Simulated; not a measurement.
# Run report: GeH5Br, molecular dynamics (part 1 of 3)

GeH5Br, computed with RKS PBE/def2-SVP.

It belongs to a series of runs on one base structure; here: dynamics from the start. Figures and captions count atoms from 1; the log counts them from 0 in places.

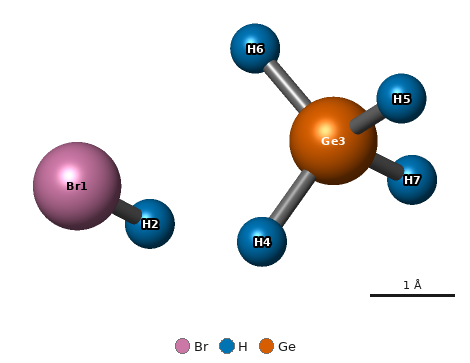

Figure 1. The structure as given in the input (ball-and-stick view, seen at a tilt; atoms are numbered from 1 in the order of the input). Sticks mark near contacts. Bond lengths as drawn: Br–H 1.44 Å and Ge–H 1.55 to 1.56 Å.

The input
```yaml
crystal:
  periodic: [false, false, false]
  atoms:
    - { symbol: Br, position_ang: [-0.793774, -0.230326, -3.150079] }
    - { symbol: H, position_ang: [0.108195, -0.149468, -2.029517] }
    - { symbol: Ge, position_ang: [0.128164, 0.076762, 1.047199] }
    - { symbol: H, position_ang: [0.988861, -0.018686, -0.245163] }
    - { symbol: H, position_ang: [-0.756185, -1.186918, 1.150557] }
    - { symbol: H, position_ang: [-0.755507, 1.342408, 0.964142] }
    - { symbol: H, position_ang: [1.080346, 0.166128, 2.262861] }
basis:
  gaussian: { orbitals: def2-SVP }
hamiltonian:
  xc: pbe
md:
  timestep: 1.0
  n_steps: 100
  ensemble: nvt_nose_hoover
  temperature: 1000.0
  initial_velocities: maxwell_boltzmann
  seed: 509514
  nose_hoover: { tau: 300.0, chain_length: 5 }
scf:
  lower_state_search: "off"
```

Hardware: 2 threads of Arm Neoverse N1, 16 GiB of memory available, shared host.

Command:
```bash
dft run input.yaml --threads 2 --pin off --max-ram 3072MiB --backend cpu --events-out ev --progress --plain --runs-dir out
```

Log
```
Engine: dft, aarch64-unknown-linux-gnu
Functional definition: PBE
  parameter kappa = 0.804
  parameter beta = 0.06672455060314922
  exchange = pbe_x(kappa = kappa, mu = beta*pi^2/3)
  correlation = pbe_c(beta = beta)
these checks for a lower state are left out or cut short: stability, starts, cluster_reference, orbital_swaps, neighbouring_geometries, increment
986 factors; their error is unknown
mean field evaluation 1: about -126609.7099 eV, gradient 2.3e1 eV
mean field evaluation 2: about -126610.0901 eV, gradient 2.2e1 eV
mean field evaluation 4: about -126610.5170 eV, gradient 3.5e-1 eV
mean field evaluation 8: about -126610.4312 eV, gradient 1.7e-2 eV
mean field -126610.43120676 eV, -4652.8475272157 hartree, gradient 9.1e-6 eV, S^2 0.000000; 0 other end points of the search recorded, 0 dependent functions left out
the calculation of the forces begins
reference -126610.43124241 eV, -4652.8475285259 hartree; 36, 36 occupied and 53, 53 virtual orbitals, 986 factors
md step     0: t =     0.00 fs  T =  1000.0 K  F+E_penalty+E_count = -126610.43120676 eV  E_kin = 0.646300 eV  conserved = -126609.78490676 eV  (12 SCF iters)
these checks for a lower state are left out or cut short: stability, starts, cluster_reference, orbital_swaps, neighbouring_geometries, increment
986 factors; their error is unknown
mean field evaluation 16: about -126610.4768 eV, gradient 1.8e-2 eV
mean field -126610.39084869 eV, -4652.8460440842 hartree, gradient 1.8e-6 eV, S^2 0.000000; 0 other end points of the search recorded, 0 dependent functions left out
the calculation of the forces begins
reference -126610.39088425 eV, -4652.8460453908 hartree; 36, 36 occupied and 53, 53 virtual orbitals, 986 factors
md step     1: t =     1.00 fs  T =   939.1 K  F+E_penalty+E_count = -126610.39084869 eV  E_kin = 0.606950 eV  conserved = -126609.78389865 eV  (17 SCF iters)
[... from here on the SCF iterations and repeated set-up lines of each step are left out, up to the last step ...]
md step     2: t =     2.00 fs  T =   791.0 K  F+E_penalty+E_count = -126610.29111214 eV  E_kin = 0.511198 eV  conserved = -126609.77991520 eV  (17 SCF iters)
md step     3: t =     3.00 fs  T =   647.6 K  F+E_penalty+E_count = -126610.19431588 eV  E_kin = 0.418571 eV  conserved = -126609.77574850 eV  (17 SCF iters)
md step     4: t =     4.00 fs  T =   599.4 K  F+E_penalty+E_count = -126610.16279561 eV  E_kin = 0.387376 eV  conserved = -126609.77542898 eV  (17 SCF iters)
md step     5: t =     5.00 fs  T =   654.8 K  F+E_penalty+E_count = -126610.20208287 eV  E_kin = 0.423192 eV  conserved = -126609.77891001 eV  (17 SCF iters)
md step     6: t =     6.00 fs  T =   741.1 K  F+E_penalty+E_count = -126610.26120516 eV  E_kin = 0.478989 eV  conserved = -126609.78224870 eV  (17 SCF iters)
md step     7: t =     7.00 fs  T =   780.7 K  F+E_penalty+E_count = -126610.28761318 eV  E_kin = 0.504588 eV  conserved = -126609.78307496 eV  (17 SCF iters)
md step     8: t =     8.00 fs  T =   746.5 K  F+E_penalty+E_count = -126610.26435904 eV  E_kin = 0.482470 eV  conserved = -126609.78195917 eV  (17 SCF iters)
md step     9: t =     9.00 fs  T =   658.2 K  F+E_penalty+E_count = -126610.20551751 eV  E_kin = 0.425405 eV  conserved = -126609.78020451 eV  (17 SCF iters)
md step    10: t =    10.00 fs  T =   555.9 K  F+E_penalty+E_count = -126610.13765791 eV  E_kin = 0.359279 eV  conserved = -126609.77849211 eV  (17 SCF iters)
md step    11: t =    11.00 fs  T =   481.6 K  F+E_penalty+E_count = -126610.08819788 eV  E_kin = 0.311277 eV  conserved = -126609.77705512 eV  (17 SCF iters)
md step    12: t =    12.00 fs  T =   470.1 K  F+E_penalty+E_count = -126610.07995943 eV  E_kin = 0.303802 eV  conserved = -126609.77631521 eV  (17 SCF iters)
md step    13: t =    13.00 fs  T =   536.9 K  F+E_penalty+E_count = -126610.12376105 eV  E_kin = 0.347005 eV  conserved = -126609.77694224 eV  (17 SCF iters)
md step    14: t =    14.00 fs  T =   665.3 K  F+E_penalty+E_count = -126610.20884903 eV  E_kin = 0.429977 eV  conserved = -126609.77909661 eV  (17 SCF iters)
md step    15: t =    15.00 fs  T =   804.3 K  F+E_penalty+E_count = -126610.30151470 eV  E_kin = 0.519821 eV  conserved = -126609.78196743 eV  (17 SCF iters)
md step    16: t =    16.00 fs  T =   888.8 K  F+E_penalty+E_count = -126610.35822265 eV  E_kin = 0.574450 eV  conserved = -126609.78410700 eV  (17 SCF iters)
md step    17: t =    17.00 fs  T =   874.6 K  F+E_penalty+E_count = -126610.34871838 eV  E_kin = 0.565234 eV  conserved = -126609.78388185 eV  (17 SCF iters)
md step    18: t =    18.00 fs  T =   774.1 K  F+E_penalty+E_count = -126610.28045597 eV  E_kin = 0.500293 eV  conserved = -126609.78062212 eV  (17 SCF iters)
md step    19: t =    19.00 fs  T =   664.2 K  F+E_penalty+E_count = -126610.20531893 eV  E_kin = 0.429244 eV  conserved = -126609.77658966 eV  (17 SCF iters)
md step    20: t =    20.00 fs  T =   632.3 K  F+E_penalty+E_count = -126610.18388602 eV  E_kin = 0.408681 eV  conserved = -126609.77577357 eV  (17 SCF iters)
md step    21: t =    21.00 fs  T =   697.9 K  F+E_penalty+E_count = -126610.22908887 eV  E_kin = 0.451041 eV  conserved = -126609.77867421 eV  (17 SCF iters)
md step    22: t =    22.00 fs  T =   800.6 K  F+E_penalty+E_count = -126610.29860144 eV  E_kin = 0.517398 eV  conserved = -126609.78189844 eV  (17 SCF iters)
md step    23: t =    23.00 fs  T =   865.2 K  F+E_penalty+E_count = -126610.34156440 eV  E_kin = 0.559196 eV  conserved = -126609.78314258 eV  (17 SCF iters)
md step    24: t =    24.00 fs  T =   855.0 K  F+E_penalty+E_count = -126610.33441572 eV  E_kin = 0.552609 eV  conserved = -126609.78266482 eV  (17 SCF iters)
md step    25: t =    25.00 fs  T =   774.6 K  F+E_penalty+E_count = -126610.28101447 eV  E_kin = 0.500625 eV  conserved = -126609.78132829 eV  (17 SCF iters)
md step    26: t =    26.00 fs  T =   653.9 K  F+E_penalty+E_count = -126610.20107131 eV  E_kin = 0.422618 eV  conserved = -126609.77946535 eV  (17 SCF iters)
md step    27: t =    27.00 fs  T =   538.0 K  F+E_penalty+E_count = -126610.12395878 eV  E_kin = 0.347720 eV  conserved = -126609.77731426 eV  (17 SCF iters)
md step    28: t =    28.00 fs  T =   477.2 K  F+E_penalty+E_count = -126610.08307094 eV  E_kin = 0.308390 eV  conserved = -126609.77581445 eV  (17 SCF iters)
md step    29: t =    29.00 fs  T =   503.9 K  F+E_penalty+E_count = -126610.10073510 eV  E_kin = 0.325657 eV  conserved = -126609.77627120 eV  (17 SCF iters)
md step    30: t =    30.00 fs  T =   606.2 K  F+E_penalty+E_count = -126610.16943421 eV  E_kin = 0.391818 eV  conserved = -126609.77888014 eV  (17 SCF iters)
md step    31: t =    31.00 fs  T =   725.5 K  F+E_penalty+E_count = -126610.24973475 eV  E_kin = 0.468893 eV  conserved = -126609.78219536 eV  (17 SCF iters)
md step    32: t =    32.00 fs  T =   788.3 K  F+E_penalty+E_count = -126610.29222505 eV  E_kin = 0.509446 eV  conserved = -126609.78423732 eV  (17 SCF iters)
md step    33: t =    33.00 fs  T =   752.2 K  F+E_penalty+E_count = -126610.26815578 eV  E_kin = 0.486175 eV  conserved = -126609.78354821 eV  (17 SCF iters)
md step    34: t =    34.00 fs  T =   639.8 K  F+E_penalty+E_count = -126610.19175435 eV  E_kin = 0.413484 eV  conserved = -126609.77993805 eV  (17 SCF iters)
md step    35: t =    35.00 fs  T =   535.8 K  F+E_penalty+E_count = -126610.12030614 eV  E_kin = 0.346272 eV  conserved = -126609.77579064 eV  (17 SCF iters)
md step    36: t =    36.00 fs  T =   530.3 K  F+E_penalty+E_count = -126610.11599130 eV  E_kin = 0.342727 eV  conserved = -126609.77510478 eV  (17 SCF iters)
md step    37: t =    37.00 fs  T =   637.8 K  F+E_penalty+E_count = -126610.18882589 eV  E_kin = 0.412199 eV  conserved = -126609.77856295 eV  (17 SCF iters)
md step    38: t =    38.00 fs  T =   784.4 K  F+E_penalty+E_count = -126610.28736290 eV  E_kin = 0.506969 eV  conserved = -126609.78245011 eV  (16 SCF iters)
md step    39: t =    39.00 fs  T =   880.2 K  F+E_penalty+E_count = -126610.35046683 eV  E_kin = 0.568862 eV  conserved = -126609.78380405 eV  (17 SCF iters)
md step    40: t =    40.00 fs  T =   885.1 K  F+E_penalty+E_count = -126610.35245852 eV  E_kin = 0.572021 eV  conserved = -126609.78278998 eV  (17 SCF iters)
md step    41: t =    41.00 fs  T =   814.4 K  F+E_penalty+E_count = -126610.30470746 eV  E_kin = 0.526355 eV  conserved = -126609.78085448 eV  (17 SCF iters)
md step    42: t =    42.00 fs  T =   710.5 K  F+E_penalty+E_count = -126610.23557635 eV  E_kin = 0.459228 eV  conserved = -126609.77898621 eV  (17 SCF iters)
md step    43: t =    43.00 fs  T =   618.6 K  F+E_penalty+E_count = -126610.17456597 eV  E_kin = 0.399815 eV  conserved = -126609.77751095 eV  (17 SCF iters)
md step    44: t =    44.00 fs  T =   574.7 K  F+E_penalty+E_count = -126610.14536062 eV  E_kin = 0.371454 eV  conserved = -126609.77677915 eV  (17 SCF iters)
md step    45: t =    45.00 fs  T =   595.7 K  F+E_penalty+E_count = -126610.15938167 eV  E_kin = 0.385013 eV  conserved = -126609.77735497 eV  (17 SCF iters)
md step    46: t =    46.00 fs  T =   667.8 K  F+E_penalty+E_count = -126610.20775754 eV  E_kin = 0.431592 eV  conserved = -126609.77927794 eV  (17 SCF iters)
md step    47: t =    47.00 fs  T =   747.3 K  F+E_penalty+E_count = -126610.26139623 eV  E_kin = 0.482951 eV  conserved = -126609.78170250 eV  (17 SCF iters)
md step    48: t =    48.00 fs  T =   780.0 K  F+E_penalty+E_count = -126610.28409724 eV  E_kin = 0.504136 eV  conserved = -126609.78337829 eV  (17 SCF iters)
md step    49: t =    49.00 fs  T =   731.7 K  F+E_penalty+E_count = -126610.25240064 eV  E_kin = 0.472918 eV  conserved = -126609.78305996 eV  (17 SCF iters)
md step    50: t =    50.00 fs  T =   616.3 K  F+E_penalty+E_count = -126610.17471627 eV  E_kin = 0.398295 eV  conserved = -126609.78014506 eV  (17 SCF iters)
md step    51: t =    51.00 fs  T =   503.4 K  F+E_penalty+E_count = -126610.09776848 eV  E_kin = 0.325325 eV  conserved = -126609.77629098 eV  (17 SCF iters)
md step    52: t =    52.00 fs  T =   476.5 K  F+E_penalty+E_count = -126610.07915941 eV  E_kin = 0.307946 eV  conserved = -126609.77517333 eV  (17 SCF iters)
md step    53: t =    53.00 fs  T =   558.7 K  F+E_penalty+E_count = -126610.13496632 eV  E_kin = 0.361109 eV  conserved = -126609.77794029 eV  (17 SCF iters)
md step    54: t =    54.00 fs  T =   691.2 K  F+E_penalty+E_count = -126610.22398865 eV  E_kin = 0.446698 eV  conserved = -126609.78152531 eV  (17 SCF iters)
md step    55: t =    55.00 fs  T =   790.9 K  F+E_penalty+E_count = -126610.28994938 eV  E_kin = 0.511155 eV  conserved = -126609.78321218 eV  (17 SCF iters)
md step    56: t =    56.00 fs  T =   811.6 K  F+E_penalty+E_count = -126610.30278989 eV  E_kin = 0.524542 eV  conserved = -126609.78286679 eV  (17 SCF iters)
md step    57: t =    57.00 fs  T =   755.4 K  F+E_penalty+E_count = -126610.26471338 eV  E_kin = 0.488245 eV  conserved = -126609.78128678 eV  (17 SCF iters)
md step    58: t =    58.00 fs  T =   658.1 K  F+E_penalty+E_count = -126610.19944079 eV  E_kin = 0.425323 eV  conserved = -126609.77911769 eV  (17 SCF iters)
md step    59: t =    59.00 fs  T =   571.2 K  F+E_penalty+E_count = -126610.14108813 eV  E_kin = 0.369183 eV  conserved = -126609.77706643 eV  (17 SCF iters)
md step    60: t =    60.00 fs  T =   542.9 K  F+E_penalty+E_count = -126610.12167500 eV  E_kin = 0.350851 eV  conserved = -126609.77613606 eV  (17 SCF iters)
md step    61: t =    61.00 fs  T =   593.8 K  F+E_penalty+E_count = -126610.15534969 eV  E_kin = 0.383759 eV  conserved = -126609.77705944 eV  (17 SCF iters)
md step    62: t =    62.00 fs  T =   702.2 K  F+E_penalty+E_count = -126610.22770827 eV  E_kin = 0.453834 eV  conserved = -126609.77952464 eV  (17 SCF iters)
md step    63: t =    63.00 fs  T =   811.4 K  F+E_penalty+E_count = -126610.30082915 eV  E_kin = 0.524395 eV  conserved = -126609.78230153 eV  (17 SCF iters)
md step    64: t =    64.00 fs  T =   858.0 K  F+E_penalty+E_count = -126610.33237086 eV  E_kin = 0.554524 eV  conserved = -126609.78395551 eV  (17 SCF iters)
md step    65: t =    65.00 fs  T =   807.1 K  F+E_penalty+E_count = -126610.29853444 eV  E_kin = 0.521627 eV  conserved = -126609.78325824 eV  (17 SCF iters)
md step    66: t =    66.00 fs  T =   680.1 K  F+E_penalty+E_count = -126610.21286144 eV  E_kin = 0.439554 eV  conserved = -126609.77987743 eV  (17 SCF iters)
md step    67: t =    67.00 fs  T =   556.4 K  F+E_penalty+E_count = -126610.12866445 eV  E_kin = 0.359614 eV  conserved = -126609.77580554 eV  (17 SCF iters)
md step    68: t =    68.00 fs  T =   524.2 K  F+E_penalty+E_count = -126610.10673103 eV  E_kin = 0.338798 eV  conserved = -126609.77485338 eV  (17 SCF iters)
md step    69: t =    69.00 fs  T =   603.3 K  F+E_penalty+E_count = -126610.16093954 eV  E_kin = 0.389917 eV  conserved = -126609.77811910 eV  (17 SCF iters)
md step    70: t =    70.00 fs  T =   725.2 K  F+E_penalty+E_count = -126610.24360012 eV  E_kin = 0.468724 eV  conserved = -126609.78218421 eV  (17 SCF iters)
md step    71: t =    71.00 fs  T =   799.3 K  F+E_penalty+E_count = -126610.29285656 eV  E_kin = 0.516598 eV  conserved = -126609.78381257 eV  (17 SCF iters)
md step    72: t =    72.00 fs  T =   782.5 K  F+E_penalty+E_count = -126610.28076964 eV  E_kin = 0.505721 eV  conserved = -126609.78286116 eV  (17 SCF iters)
md step    73: t =    73.00 fs  T =   691.1 K  F+E_penalty+E_count = -126610.21925907 eV  E_kin = 0.446689 eV  conserved = -126609.78062550 eV  (17 SCF iters)
md step    74: t =    74.00 fs  T =   576.0 K  F+E_penalty+E_count = -126610.14220841 eV  E_kin = 0.372278 eV  conserved = -126609.77819722 eV  (17 SCF iters)
md step    75: t =    75.00 fs  T =   494.4 K  F+E_penalty+E_count = -126610.08753133 eV  E_kin = 0.319528 eV  conserved = -126609.77645218 eV  (17 SCF iters)
md step    76: t =    76.00 fs  T =   486.7 K  F+E_penalty+E_count = -126610.08215150 eV  E_kin = 0.314542 eV  conserved = -126609.77622894 eV  (17 SCF iters)
md step    77: t =    77.00 fs  T =   557.3 K  F+E_penalty+E_count = -126610.12908255 eV  E_kin = 0.360161 eV  conserved = -126609.77772708 eV  (17 SCF iters)
md step    78: t =    78.00 fs  T =   671.4 K  F+E_penalty+E_count = -126610.20498268 eV  E_kin = 0.433920 eV  conserved = -126609.78009098 eV  (17 SCF iters)
md step    79: t =    79.00 fs  T =   773.9 K  F+E_penalty+E_count = -126610.27305063 eV  E_kin = 0.500155 eV  conserved = -126609.78218865 eV  (17 SCF iters)
md step    80: t =    80.00 fs  T =   815.2 K  F+E_penalty+E_count = -126610.30064982 eV  E_kin = 0.526887 eV  conserved = -126609.78335095 eV  (17 SCF iters)
md step    81: t =    81.00 fs  T =   770.8 K  F+E_penalty+E_count = -126610.27127101 eV  E_kin = 0.498155 eV  conserved = -126609.78300047 eV  (17 SCF iters)
md step    82: t =    82.00 fs  T =   655.8 K  F+E_penalty+E_count = -126610.19420436 eV  E_kin = 0.423857 eV  conserved = -126609.78050150 eV  (17 SCF iters)
md step    83: t =    83.00 fs  T =   534.1 K  F+E_penalty+E_count = -126610.11156593 eV  E_kin = 0.345198 eV  conserved = -126609.77675040 eV  (17 SCF iters)
md step    84: t =    84.00 fs  T =   489.6 K  F+E_penalty+E_count = -126610.08096693 eV  E_kin = 0.316413 eV  conserved = -126609.77513600 eV  (17 SCF iters)
md step    85: t =    85.00 fs  T =   555.9 K  F+E_penalty+E_count = -126610.12619133 eV  E_kin = 0.359283 eV  conserved = -126609.77769813 eV  (17 SCF iters)
md step    86: t =    86.00 fs  T =   679.2 K  F+E_penalty+E_count = -126610.20968868 eV  E_kin = 0.438976 eV  conserved = -126609.78175225 eV  (17 SCF iters)
md step    87: t =    87.00 fs  T =   769.0 K  F+E_penalty+E_count = -126610.26947809 eV  E_kin = 0.496996 eV  conserved = -126609.78381793 eV  (17 SCF iters)
md step    88: t =    88.00 fs  T =   771.2 K  F+E_penalty+E_count = -126610.27009961 eV  E_kin = 0.498410 eV  conserved = -126609.78334330 eV  (17 SCF iters)
md step    89: t =    89.00 fs  T =   689.3 K  F+E_penalty+E_count = -126610.21495199 eV  E_kin = 0.445517 eV  conserved = -126609.78139300 eV  (17 SCF iters)
md step    90: t =    90.00 fs  T =   566.1 K  F+E_penalty+E_count = -126610.13256049 eV  E_kin = 0.365881 eV  conserved = -126609.77890266 eV  (17 SCF iters)
md step    91: t =    91.00 fs  T =   459.6 K  F+E_penalty+E_count = -126610.06128781 eV  E_kin = 0.297024 eV  conserved = -126609.77670601 eV  (17 SCF iters)
md step    92: t =    92.00 fs  T =   420.2 K  F+E_penalty+E_count = -126610.03479535 eV  E_kin = 0.271568 eV  conserved = -126609.77586161 eV  (17 SCF iters)
md step    93: t =    93.00 fs  T =   466.3 K  F+E_penalty+E_count = -126610.06555685 eV  E_kin = 0.301375 eV  conserved = -126609.77701324 eV  (17 SCF iters)
md step    94: t =    94.00 fs  T =   570.9 K  F+E_penalty+E_count = -126610.13555394 eV  E_kin = 0.368982 eV  conserved = -126609.77963890 eV  (17 SCF iters)
md step    95: t =    95.00 fs  T =   673.6 K  F+E_penalty+E_count = -126610.20438575 eV  E_kin = 0.435350 eV  conserved = -126609.78238842 eV  (17 SCF iters)
md step    96: t =    96.00 fs  T =   711.5 K  F+E_penalty+E_count = -126610.23014210 eV  E_kin = 0.459849 eV  conserved = -126609.78396790 eV  (17 SCF iters)
md step    97: t =    97.00 fs  T =   651.2 K  F+E_penalty+E_count = -126610.19034036 eV  E_kin = 0.420880 eV  conserved = -126609.78345561 eV  (17 SCF iters)
md step    98: t =    98.00 fs  T =   511.3 K  F+E_penalty+E_count = -126610.09666265 eV  E_kin = 0.330473 eV  conserved = -126609.78046105 eV  (17 SCF iters)
md step    99: t =    99.00 fs  T =   366.6 K  F+E_penalty+E_count = -126609.99872001 eV  E_kin = 0.236934 eV  conserved = -126609.77626943 eV  (17 SCF iters)
these checks for a lower state are left out or cut short: stability, starts, cluster_reference, orbital_swaps, neighbouring_geometries, increment
986 factors; their error is unknown
mean field -126609.96090626 eV, -4652.8302439914 hartree, gradient 1.5e-6 eV, S^2 0.000000; 0 other end points of the search recorded, 0 dependent functions left out
the calculation of the forces begins
reference -126609.96094273 eV, -4652.8302453314 hartree; 36, 36 occupied and 53, 53 virtual orbitals, 986 factors
md step   100: t =   100.00 fs  T =   311.1 K  F+E_penalty+E_count = -126609.96090626 eV  E_kin = 0.201092 eV  conserved = -126609.77446462 eV  (17 SCF iters)
```

The PBE/def2-SVP dynamics run behind this (7 atoms in its input) took 2 min (wall time) on 2 threads of Arm Neoverse N1. The machine was shared, so the time is rough. The program was a development build.
